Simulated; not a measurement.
# GaN (model cell, started as NiAs type): following an unstable mode, part 3 of 3

Which phase does GaN (model cell, started as NiAs type) fall into along its unstable mode, and how much energy does it gain?

DFT PBEsol, scalar-relativistic, plane waves, PAW; PAW set soft_1.

So far. Step 5 (Energy along the mode, all amplitudes (two of the runs …): The lowest of the steps tried is at 0.08 Å, 0.049 meV/atom below the parent; the bottom of the well need not coincide with a step. Step 7 (The new phase in its own primitive cell): The forces vanish by symmetry and the pressure is -0.001 GPa, within the tolerances set. The cell now holds 11.38 Å³/atom. The relaxed cell has a = 4.498 Å (conventional setting).

The structure was built from a prototype and need not be the compound's stable phase.

## Step 8: Modes of the new phase, k-mesh 12×12×12

A relaxed structure may still be a saddle point, so its zone-centre modes are computed. The response to a homogeneous field gives the Born charges and the dielectric tensor, and its change with displacement the Raman tensors.

Input file input.yaml:

```yaml
crystal:
  lattice:
    - [0.0, 2.2491534043, 2.2491534043]
    - [2.2491534043, 0.0, 2.2491534043]
    - [2.2491534043, 2.2491534043, 0.0]
  atoms:
    - { symbol: Ga, position: [0.5, 0.5, 0.5] }
    - { symbol: "N", position: [0.25, 0.25, 0.25] }
kpoints:
  mp_grid: { grid: [12, 12, 12] }
hamiltonian:
  xc: pbesol
  pseudopotentials: { kind: paw, paw: { folder: soft_1 }, xc_functional: pbe }
scf:
  occupations: { method: fixed }
output:
  eigenvalues: true
phonons:
  method: dfpt
  dielectric: true
  rigid_motions: translations
  raman: true
```

Started as:

```sh
$ dft run input.yaml --threads 4 --pin off --max-ram 10240MiB --backend cpu --events-out ev --progress --plain --runs-dir out
```

Numbers of over 12 decimals in the logs are rounded to 6 here.

The log of the run:

```text
[...]
Crystal: 2 atoms, lattice volume = 22.756 Å³
Basis set: ecut = 420 eV, 459 PW (Γ), exchange–correlation on 48×48×48 points (8 copies of the dense FFT grid, shifted against one another)
Bands: 13, of which v1, the nominal top of the filled ones, is band 9 counted from 1 (8 counted from 0)
Symmetry: 24 space group operations
k-points: 280 of 1728 (irreducible under 4 space group operations, time reversal used)
[...]
SCF iter   1: F=—  HF=-4123.408767 eV  |F-HF|=—  |Δ(HF+E_count)|=         —  Δρ=1.04e-1  dr2=2.08e0  ethr=3.10e-3  ⟨swp⟩=4.0  Hψ=16063  notcnv=0  defer=422
[...]
SCF iter   9: F=-4122.838340 eV  HF=-4122.838340 eV  |F-HF|=9.09e-13  |Δ(HF+E_count)|=  1.82e-12  Δρ=2.18e-8  dr2=6.37e-14  ethr=1.00e-12  ⟨swp⟩=4.0  Hψ=17562  notcnv=0
SCF 1 converged in 9 iterations: F = -4122.838340 eV  dr2 = 6.37e-14
[...]
NSCF: frozen V_eff on 1 k-points
DFPT response loops at Γ: preconditioner auto → none (the input reference at scf.mixing.eps_inf says where Resta's filter doesn't serve); β = 0.50; Broyden in place of MSR1
── the response to a field inside a basis, on 12×12×12 k-points: an SCF that follows is theirs, and a resumed run solves both again ──
Bands: 10, of which v1, the nominal top of the filled ones, is band 9 counted from 1 (8 counted from 0)
k-points: 182
[...]
Eigensolver: Dense (182 Hₖ)
SCF iter   1: F=—  HF=-4122.839550 eV  |F-HF|=—  |Δ(HF+E_count)|=         —  Δρ=4.05e-4  dr2=9.07e-6  ethr=1.00e-1
[...]
SCF iter   6: F=-4122.839551 eV  HF=-4122.839551 eV  |F-HF|=3.64e-12  |Δ(HF+E_count)|=  4.67e-10  Δρ=3.96e-7  dr2=1.16e-11  ethr=1.39e-11
SCF 1 converged in 6 iterations: F = -4122.839551 eV  dr2 = 1.16e-11
[...]
WARN: field response: ε∞ stands inside a basis, on 12×12×12 points; the force constants stand on the 12×12×12 k-mesh, whose period is 13.50 times the interband length at k = (0.0000, 0.0000, 0.0000), direct gap 1.704 eV, under 14: take them and everything formed from them as unconverged, and compare with a denser kpoints.mp_grid
SCF converged after 9 iterations
Free energy (F): -4122.838340 eV
[...]
Internal energy: -4122.838340 eV  (E = F + TS)
E sigma→0 (E₀):  -4122.838340 eV
Fermi energy:    9.585605 eV
[...]
--- Band table (eV; the first three rows and the last of 280) ---
  k-point 0: bands = [... 5 lower, -3.5715, 9.5856, 9.5856, 9.5856, 11.2897, 19.8305, 19.8305, 19.8305]
  k-point 1: bands = [... 5 lower, -3.5725, 8.7471, 9.5092, 9.5092, 11.9551, 19.4590, 19.9504, 19.9504]
  k-point 2: bands = [... 5 lower, -3.5731, 7.2801, 9.3092, 9.3092, 12.8984, 18.7736, 20.1914, 20.1914]
  k-point 279: bands = [... 5 lower, -1.5555, 3.8221, 5.8169, 5.8642, 15.7110, 17.9959, 19.8005, 20.5428]
--- Phonons (Γ-DFPT): 2 representative perturbations + reference, on 280 of 1728 k-points (Σ response iterations 6) ---
  k mesh reduced under 4 symmetry operations, with k and −k counted as one. Each operation leaves every solved perturbation unchanged. A smaller set is not considered because the run solves the response to a homogeneous field
  ASR residual: 1.210e-6 → 0.000e0 eV/Å²; symmetrization residual: 5.779e-7 eV/Å²
  ASR residual per site (eV/Å²): 1.02e-6 1.21e-6
  Γ frequencies (cm⁻¹): 0.00 0.00 0.00 536.05 536.05 536.05
  ε∞ (high-frequency dielectric tensor):
        6.003742    -0.000000    -0.000000
       -0.000000     6.003742     0.000000
       -0.000000     0.000000     6.003742
  ε⁰ (static dielectric tensor: ions relaxed, cell fixed):
       10.562631    -0.000000    -0.000000
       -0.000000    10.562631    -0.000000
       -0.000000    -0.000000    10.562631
  ε⁰ − ε∞ (ionic part):
        4.558889    -0.000000    -0.000000
       -0.000000     4.558889    -0.000000
       -0.000000    -0.000000     4.558889
  softest optical mode at Γ: 536.05 cm⁻¹; the repairs (sum rule, projections) moved no ω² at Γ by more than (0.30 cm⁻¹)²
  Born effective charges Z* (e; rows j = field, columns β = displacement):
    site 0:
         2.65819    0.00000    0.00000
        -0.00000    2.65819    0.00000
        -0.00000    0.00000    2.65819
    site 1:
        -2.65819   -0.00000   -0.00000
         0.00000   -2.65819   -0.00000
         0.00000   -0.00000   -2.65819
  Z* charge neutrality: 3.291e-4 e pre-enforcement
  solved inside a basis spanned on kpoints, on 12×12×12 k-points transformed towards the longest dipole: ε∞ is read to err by 1.7e-2, Z* by 1.4e-2 e (field_mesh: kpoints solves on kpoints); Z* is corrected for what the basis lacks
  Raman tensors (in the event stream and the table raman_tensors.tsv): an entry may err by 4.5e-3 Å², one of the second-order susceptibility by 1.5e-2 pm/V (basis, points and sum rule); their sum over the sites missed zero by 2.319e-5 Å² ahead of its enforcement
  optical modes at Γ without the LO–TO term, one row a degenerate level:
      ω (cm⁻¹)  modes    IR ((D/Å)²/amu)  static Raman (Å⁴/amu)  depolarisation
        536.05      3            41.9289                42.0964           0.750
  optical modes at Γ + LO–TO along q̂ = [1.0000, 0.0000, 0.0000]:
      ω (cm⁻¹)  modes    IR ((D/Å)²/amu)  static Raman (Å⁴/amu)  depolarisation
        536.05      2            27.9526                28.0643           0.750
        711.01      1            13.9763                28.7028           0.750
  optical modes at Γ + LO–TO along q̂ = [0.0000, 1.0000, 0.0000]:
      ω (cm⁻¹)  modes    IR ((D/Å)²/amu)  static Raman (Å⁴/amu)  depolarisation
        536.05      2            27.9526                28.0643           0.750
        711.01      1            13.9763                28.7028           0.750
  optical modes at Γ + LO–TO along q̂ = [0.0000, 0.0000, 1.0000]:
      ω (cm⁻¹)  modes    IR ((D/Å)²/amu)  static Raman (Å⁴/amu)  depolarisation
        536.05      2            27.9526                28.0643           0.750
        711.01      1            13.9763                28.7028           0.750
```

Wall time 65 s (4 threads of AMD EPYC 7R13 (Zen 3), shared host); peak memory 1.1 GiB; 3.9 min of CPU time.

This step gave:

```
sum-rule residual before enforcement                    : 1.21e-6 eV/Å²
miss of the charge sum rule                             : 3.29e-4 e
estimated error of the dielectric tensor                : 0.01662
estimated error of the Born charges                     : 0.01383 e
point group                                             : -43m
highest optical mode at the zone centre (no LO-TO term) : 536.0 cm⁻¹
lowest optical zone-centre mode                         : 536.0 cm⁻¹
mean high-frequency dielectric constant                 : 6.004
largest Born charge (third of the trace)                : 2.658 e
mean static dielectric constant                         : 10.56
top of the zone-centre spectrum with the field          : 711.0 cm⁻¹
```

Without the LO-TO term. Patterns of degenerate modes are one choice out of their space. The modes at Γ (shares of kinetic energy by element, %):

```tsv
mode	frequency (cm⁻¹)	symmetry	Ga %	N %
1	0.0	acoustic	83	17
2	0.0	acoustic	83	17
3	0.0	acoustic	83	17
4	536.0	T2	17	83
5	536.0	T2	17	83
6	536.0	T2	17	83
```

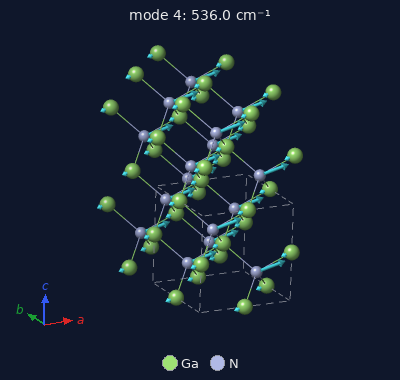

Displacement patterns of mode 4 at Γ; arrows are exaggerated. 1×2×2 conventional cells are drawn. Some periodic images of atoms are drawn too.

Optical modes at the zone centre, without and with the macroscopic field of the longitudinal modes; each column is sorted by frequency, so a row need not hold one and the same mode. Modes with and without the field, by row:

```tsv
rank among optical modes	no field (cm⁻¹)	q along (1, 0, 0) (cm⁻¹)
1	536	536
2	536	536
3	536	711
```

Born charge (rows field, columns displacement) (e), principal values of the symmetric part by kind of site:

```tsv
atom	atoms with these values	low	middle	high	mean
Ga1	1	2.66	2.66	2.66	2.66
N2	1	-2.66	-2.66	-2.66	-2.66
```

In full for N2:

```
-2.66  0.00  0.00
 0.00 -2.66  0.00
 0.00  0.00 -2.66
```

High-frequency dielectric tensor:

```
6.00 0.00 0.00
0.00 6.00 0.00
0.00 0.00 6.00
```

Static dielectric tensor (ions relaxed, fixed cell):

```
10.56  0.00  0.00
 0.00 10.56  0.00
 0.00  0.00 10.56
```

Transverse modes. Infrared lines, with heights relative to the strongest:

```tsv
position (cm⁻¹)	label	relative intensity
536	T2	100
```

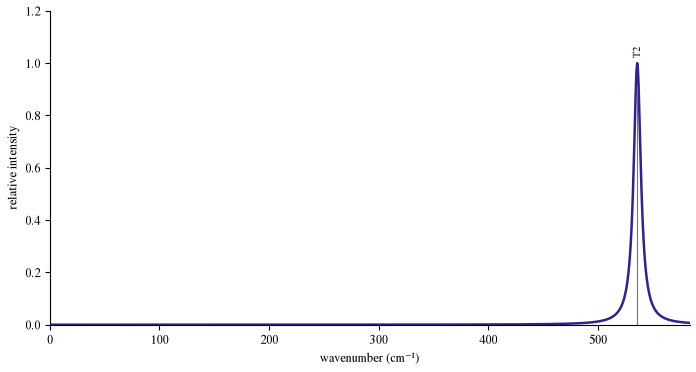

The infrared spectrum, broadened with Lorentzians of width 8 cm⁻¹; bars mark the lines.

Activity x (w_L - w)^4 (n + 1)/w, 532 nm, 300 K; the tensors are static ones, while 532 nm light lies above the computed direct gap, where resonance would change the heights; modes without the macroscopic field alone. Raman lines, with heights relative to the strongest:

```tsv
position (cm⁻¹)	label	relative intensity
536	T2	100
```

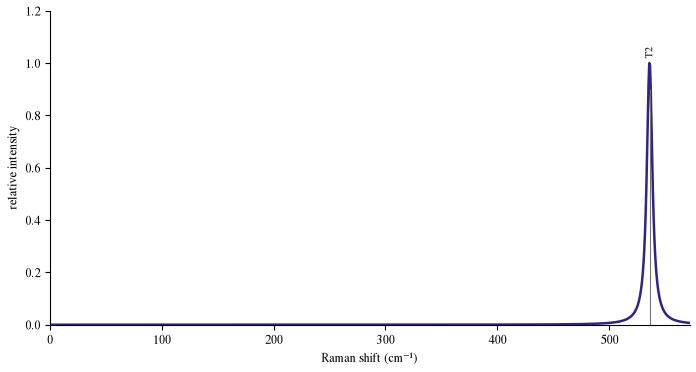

The Raman spectrum, broadened with Lorentzians of width 6 cm⁻¹; bars mark the lines.

Before it was imposed, the acoustic sum rule was missed by 1.2e-6 eV/Å² and the charge sum rule by 3.3e-4 e. Small misses are needed for a sound result but don't prove that mesh and cutoff are converged. The lowest optical mode is real, 536 cm⁻¹.

The log warns of the k mesh: “the force constants stand on the 12×12×12 k-mesh, whose period is 13.50 times the interband length at k = (0.0000, 0.0000, 0.0000), direct gap 1.704 eV, under 14: take them and everything formed from them as unconverged”.

## Step 9: Results

```json
{
  "unstable mode of the parent": "q = (0, 0, 0), 20i cm⁻¹",
  "depth at the lowest point sampled": "0.049 meV/atom",
  "largest atomic shift at that point": "0.08 Å",
  "space group reached (within 0.01 Å)": "F-43m",
  "energy gained over the parent (first relaxation, on the mesh of the frozen mode)": "560 meV/atom",
  "volume per atom, phase reached": "11.4 Å³",
  "gap on the k-mesh, phase reached": "1.70 eV",
  "lowest optical zone-centre mode, phase reached": "536 cm⁻¹",
  "highest optical mode at the zone centre (no LO-TO term), phase reached": "536 cm⁻¹"
}
```

What this shows: Along this mode the structure falls into F-43m, 560 meV/atom below the parent. At the parent's cell the well is 0.049 meV/atom deep on the steps tried, with its lowest point at a shift of 0.08 Å. Relaxing atoms and cell changes the gain by +560.25 meV/atom against the lowest step (energies at zero smearing). Most of the total comes from this relaxation. The new phase has no imaginary mode at the zone centre of its cell; other wavevectors were not checked. How so shallow a well moves with the k mesh was not tested. Of the 3 patterns followed to their end from this parent, this one reaches the lowest energy. Each path keeps the symmetry of its pattern, so a lower phase may lie along a pattern not tried. With the field response the log warns that the k mesh is coarse for the force constants too, so the frequencies may not be converged. The q mesh stands for a supercell only 8.9 Å across, so branches between the solved wavevectors are rough. The program warns that the interpolation holds no quadrupole term, so branches close to Γ can be off in this crystal. The PAW files were made for PBE and serve the other functionals too. The starting cell was built on a prototype and not taken from a measurement, so the phase need not exist.

[Logs are printed without paths, hosts, clocks, repeated set-up lines and the standing remarks that a program may print on its own settings, such as how far it seeks lower states.]

[Hosts, paths, dates, database ids (printed as entryN), source tags and the programs' standing remarks are cut or masked in the printed files.]
